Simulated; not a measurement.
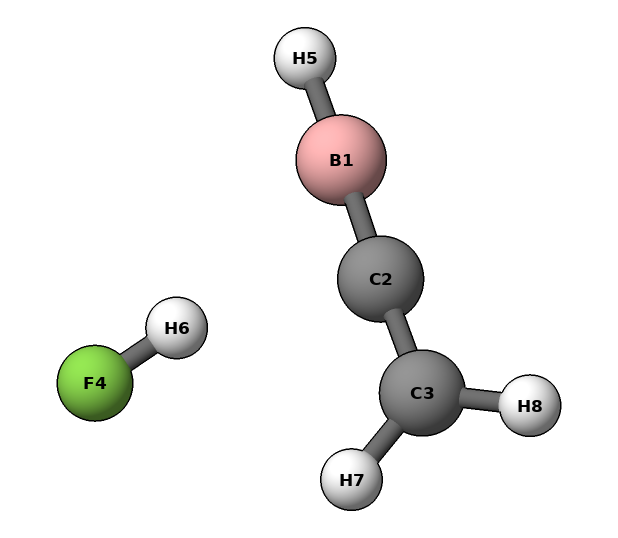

The questions are on Mulliken charges. Computed geometry: PBE0-D4/def2-TZVP optimisation. No frequency run is at hand to confirm it as a minimum. Method: RKS PBE0-D4/def2-TZVP.

Give the Mulliken charges atom by atom.

```tsv
atom	value (e)
B1	−0.27
C2	0.00
C3	−0.13
F4	−0.43
H5	0.10
H6	0.39
H7	0.17
H8	0.16
```

Mulliken values depend strongly on the basis set and can even reverse the polarity of a bond.

Run time: the PBE0-D4/def2-TZVP run behind this (8 atoms in its input) took 2.8 min of wall time on 2 threads of Arm Neoverse V1. The host was shared with other jobs. The program was a development build.
